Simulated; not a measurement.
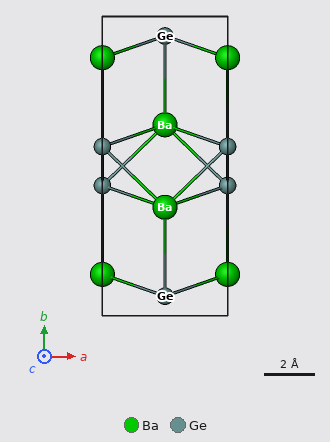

*The input geometry (ball-and-stick view of the cell 2 times as large as that of the calculation, set on its symmetry axes, along the c axis).*

Near neighbours in the crystal (not all of them lie inside the picture): Ba has 7 Ge at 3.42 to 3.57 Å; Ge has 7 Ba at 3.42 to 3.57 Å and 2 Ge at 2.66 Å.

## Run report: BaGe, single-point calculation

- system: BaGe (4 atoms in the cell)
- method: DFT, PBE, plane waves, PAW, spin-orbit coupling

The structure was built on a prototype by a generator; it need not be a known phase.

Input file
```yaml
crystal:
  lattice:
    - [2.5145385124, -6.0096943593, 0.0]
    - [2.5145385124, 6.0096943593, 0.0]
    - [0.0, 0.0, 4.295029382]
  atoms:
    - { symbol: Ba, position: [0.8621198729, 0.1378801271, 0.25] }
    - { symbol: Ba, position: [0.1378801271, 0.8621198729, 0.75] }
    - { symbol: Ge, position: [0.5650381357, 0.4349618643, 0.25] }
    - { symbol: Ge, position: [0.4349618643, 0.5650381357, 0.75] }
  symmetry: { detect: false }
basis:
  ecutwfc: 420
  ecutrho_ratio: 4
  xc_grid: 1
kpoints:
  mp_grid: { grid: [6, 6, 6] }
hamiltonian:
  xc: pbe
scf:
  occupations: { method: gaussian, width: 0.05 }
output:
  forces: true
  stress: true
magnetization:
  noncollinear: true
  spin_orbit: true
```

Command:
```bash
dft run input.yaml --threads 8 --pin off --max-ram 15360MiB --backend cpu --events-out ev --progress --plain --runs-dir out
```

The program's output
```
Engine: dft, aarch64-unknown-linux-gnu
Pseudopotentials: kind: paw_fr
Pseudopotential: Ba, paw_fr, valence charge 10, recommended cutoff 420 eV (normal), Ba.paw#standard-fr
Pseudopotential: Ge, paw_fr, valence charge 14, recommended cutoff 420 eV (normal), Ge.paw#standard-fr
Functional definition: PBE
  parameter kappa = 0.804
  parameter beta = 0.06672455060314922
  exchange = pbe_x(kappa = kappa, mu = beta*pi^2/3)
  correlation = pbe_c(beta = beta)
non-collinear run that drives no moment, with spin-orbit: no starting moment large enough to seed its density (crystal.atoms[].spin), no starting occupations that ask for one, no magnetisation constraint and no magnetic field, so the semilocal B_xc is pinned to zero
Crystal: 4 atoms, lattice volume = 129.810 Å³
Basis set: ecut = 420 eV, 2515 PW (Γ)
Bands: 58, of which v1, the nominal top of the filled ones, is band 48 counted from 1 (47 counted from 0)
Symmetry: 1 space group operations
k-points: 216
Projection manifold: j_resolved (fully-relativistic pseudo-atomic orbitals)
Non-local potential: Ba, projectors of the file, l = 0: 3, l = 1: 4, l = 2: 4, l = 3: 4
Non-local potential: Ge, projectors of the file, l = 0: 2, l = 1: 4, l = 2: 6, l = 3: 2
PAW form: soft (Blöchl's): semilocal exchange-correlation on the pseudo side does not see the compensation charge
PAW one-centre angular grid: Ba, 194 points (default); XC on 64 Gauss nodes
PAW one-centre angular grid: Ge, 590 points (default); XC on 64 Gauss nodes
Initial density: superposition of atomic densities (chi_scale 0.1, normalization cell, long waves kept (reshape's long-wave potential 0.01 eV rms))
Initial wavefunctions: pseudopotential atomic-orbital guess
Functional: x = pbe(κ = 0.804, μ = 0.2195149727645171), c = pbe(β = 0.06672455060314922)
SCF iter   1: F=—  HF=-20502.968993 eV  |F-HF|=—  |Δ(HF+E_count)|=         —  Δρ=4.12e-2  dr2=5.28e0  dr2_m=3.94e-8 (ungated)  ethr=3.10e-3  |M|=3.25e-5 ∫|m|=1.30e-3 μB  |m|>n=0.0e0 m-floor=0.0e0 τ_xc=0.0e0  β_m=0.30  ⟨swp⟩=10.3  Hψ=70122  notcnv=0  defer=33
preconditioner: auto → Kerker (q_TF=auto, 2.311 Å⁻¹)  [metal: Δε(μ)=0.061 eV  Ē_g=15.364 eV  σ=0.050 eV  W_gap=0.50  n_scr=26 (ndim 8)  ℏωp=21.6 eV  f_vac=0.000  D(μ)=0.72/eV (n_scr^D=0)]
spin=Noncollinear: Kerker preconditioning applied to the charge; magnetization (m_x, m_y, m_z) channels mix plain (no charge-response kernel on spin).
SCF iter   2: F=—  HF=-20502.081034 eV  |F-HF|=—  |Δ(HF+E_count)|=   8.88e-1  Δρ=2.89e-2  dr2=2.75e0  dr2_m=3.60e-9 (ungated)  ethr=3.10e-3  |M|=3.41e-6 ∫|m|=4.55e-5 μB  |m|>n=0.0e0 m-floor=0.0e0 τ_xc=0.0e0  β_m=0.57  ⟨swp⟩=3.1  Hψ=28406  notcnv=0  defer=840
preconditioner: auto → Resta (q_TF=auto, 2.311 Å⁻¹)  ε∞=3.4  [insulator: Δε(μ)=0.069 eV  Ē_g=10.300 eV  σ=0.050 eV  W_gap=0.59  n_scr=26 (ndim 8)  ℏωp=16.0 eV  f_vac=0.000  D(μ)=0.72/eV (n_scr^D=0)  ε∞_Penn≈3.4]
spin=Noncollinear: Resta preconditioning applied to the charge; magnetization (m_x, m_y, m_z) channels mix plain (no charge-response kernel on spin).
SCF iter   3: F=—  HF=-20501.255265 eV  |F-HF|=—  |Δ(HF+E_count)|=   8.26e-1  Δρ=7.81e-3  dr2=1.20e-1  dr2_m=1.65e-8 (ungated)  ethr=3.10e-3  |M|=6.26e-6 ∫|m|=5.33e-5 μB  |m|>n=0.0e0 m-floor=0.0e0 τ_xc=0.0e0  β_m=0.59  ⟨swp⟩=4.8  Hψ=27104  notcnv=0  defer=840
SCF iter   4: F=—  HF=-20501.234433 eV  |F-HF|=—  |Δ(HF+E_count)|=   2.08e-2  Δρ=2.78e-3  dr2=1.86e-2  dr2_m=6.29e-9 (ungated)  ethr=2.50e-4  |M|=4.42e-7 ∫|m|=2.49e-5 μB  |m|>n=0.0e0 m-floor=0.0e0 τ_xc=0.0e0  β_m=0.79  ⟨swp⟩=3.5  Hψ=26395  notcnv=0  defer=800
SCF iter   5: F=—  HF=-20501.237725 eV  |F-HF|=—  |Δ(HF+E_count)|=   3.29e-3  Δρ=5.84e-4  dr2=6.73e-4  dr2_m=5.53e-10 (ungated)  ethr=3.87e-5  |M|=4.75e-8 ∫|m|=7.32e-6 μB  |m|>n=0.0e0 m-floor=0.0e0 τ_xc=0.0e0  β_m=0.90  ⟨swp⟩=3.0  Hψ=23467  notcnv=0  defer=800
SCF iter   6: F=—  HF=-20501.238106 eV  |F-HF|=—  |Δ(HF+E_count)|=   3.81e-4  Δρ=1.24e-4  dr2=2.62e-5  dr2_m=1.50e-12 (ungated)  ethr=1.40e-6  |M|=1.18e-7 ∫|m|=2.65e-6 μB  |m|>n=0.0e0 m-floor=0.0e0 τ_xc=0.0e0  β_m=0.95  ⟨swp⟩=3.0  Hψ=21392  notcnv=0  defer=800
SCF iter   7: F=—  HF=-20501.238143 eV  |F-HF|=—  |Δ(HF+E_count)|=   3.73e-5  Δρ=2.96e-5  dr2=1.70e-6  dr2_m=9.79e-13 (ungated)  ethr=5.46e-8  |M|=9.15e-8 ∫|m|=9.01e-7 μB  |m|>n=0.0e0 m-floor=0.0e0 τ_xc=0.0e0  β_m=0.97  ⟨swp⟩=2.0  Hψ=21522  notcnv=0  defer=800
SCF iter   8: F=—  HF=-20501.238145 eV  |F-HF|=—  |Δ(HF+E_count)|=   1.49e-6  Δρ=1.83e-5  dr2=5.78e-7  dr2_m=2.96e-13 (ungated)  ethr=3.54e-9  |M|=1.38e-7 ∫|m|=3.81e-7 μB  |m|>n=0.0e0 m-floor=0.0e0 τ_xc=0.0e0  β_m=0.78  ⟨swp⟩=2.0  Hψ=21346  notcnv=0  defer=800
SCF iter   9: F=-20501.238144 eV  HF=-20501.238144 eV  |F-HF|=3.46e-8  |Δ(HF+E_count)|=   4.33e-7  Δρ=4.89e-6  dr2=3.30e-8  dr2_m=3.58e-14 (ungated)  ethr=2.08e-10  |M|=1.32e-11 ∫|m|=5.22e-9 μB  |m|>n=0.0e0 m-floor=0.0e0 τ_xc=0.0e0  ⟨swp⟩=12.1  Hψ=74643  notcnv=0
SCF 1 converged in 9 iterations: F = -20501.238144 eV  dr2 = 3.30e-8
  greatest PAW one-centre occupation: 0.998 electrons in one spin orbital (limit 2), on the Ge atom at site 3 (counted from 0), in its partial waves of l = 2
```

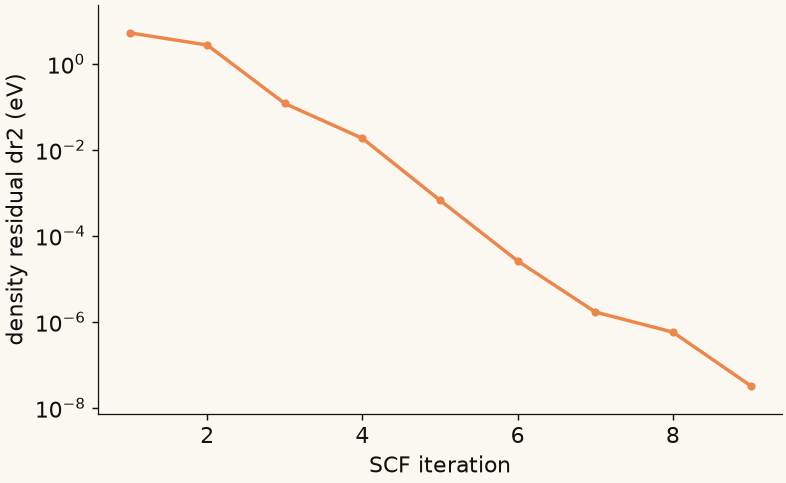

*Convergence of the self-consistent field: density residual dr2 against the SCF iteration.*

The residual falls at every step.

```
SCF converged after 9 iterations
Magnetization: |M| = 0.0000 μB,  M = (-0.0000, -0.0000, -0.0000) μB
Absolute magnetization: 0.0000 μB (∫|m|, with the PAW one-centre terms)
  site 0: m = (+0.0000, +0.0000, -0.0000) μB, |m| = 0.0000 μB  (R = 1.41 Å)
  site 1: m = (-0.0000, -0.0000, +0.0000) μB, |m| = 0.0000 μB  (R = 1.41 Å)
  site 2: m = (+0.0000, +0.0000, +0.0000) μB, |m| = 0.0000 μB  (R = 1.10 Å)
  site 3: m = (-0.0000, -0.0000, -0.0000) μB, |m| = 0.0000 μB  (R = 1.10 Å)
Free energy (F): -20501.238144 eV
Harris-Foulkes:  -20501.238144 eV  (|F-HF|=3.46e-8)
Internal energy: -20501.237309 eV  (E = F + TS)
E sigma→0 (E₀):  -20501.237727 eV
Entropy (-TS):   -0.000835 eV (-0.209 meV/atom)
Fermi energy:    9.160237 eV
--- Per-component energies (eV) ---
  E_band       = -361.874675
  E_kinetic    = 561.289954
  E_local      = -6131.145749  (includes V_loc(G=0)·N_el)
  E_nonlocal   = 949.026711
  E_hartree    = 2677.839745
  E_xc         = -488.388540
  E_vxc        = -401.899953  (∫ρ·V_xc dr)
  E_paw        = -14499.233831  (= ΣΔE_a)
  E_vpaw       = -694.827950  (= ΣTr[D̂ρ^β])
  E_aug_tail   = 0.000626  (compensation charges beyond the density's cutoff)
  E_ewald      = -3570.626224
  E_smearing   = -0.000835  (= −TS)
  E_closure    = -0.000000  (closes the sum)
  Σ components = -20501.238144   (vs F -20501.238144, Δ=0.00e0)
--- Forces (eV/Å), atoms counted from 1 ---
  atom   1  Ba    -0.00000071     0.03854229     0.00000000
  atom   2  Ba     0.00000009    -0.03852511     0.00000006
  atom   3  Ge     0.00000025     0.03913471     0.00000019
  atom   4  Ge    -0.00000023    -0.03911923     0.00000011
  max |Σ_I F_I| component: 3.27e-5 eV/Å
--- Stress (GPa, compression-positive) ---
        0.971590       0.000000      -0.000000
        0.000000       1.131476      -0.000000
       -0.000000      -0.000000       1.175593
  P = ⅓ Tr σ = 1.0929 GPa (10.929 kbar)
```

Summary

- outcome: converged
- space group (tolerance 0.01 Å): Cmcm (63)
- electrons treated: 48
- free energy: −20501.2381 eV
- Fermi energy: 9.160 eV
- net moment of the cell: 0.00 μB
- integrated absolute moment: 0.00 μB
- pressure: 1.09 GPa
- largest force (length of the vector): 0.039 eV/Å
- hardware: 8 threads of Arm Neoverse V2, 24 GiB of memory available, shared host
- wall time: 66 s (CPU time 8.6 min)
- peak memory: 3 GiB

Settings chosen away from the usual ones: basis.xc_grid = 1, crystal.symmetry = {"detect": false}.
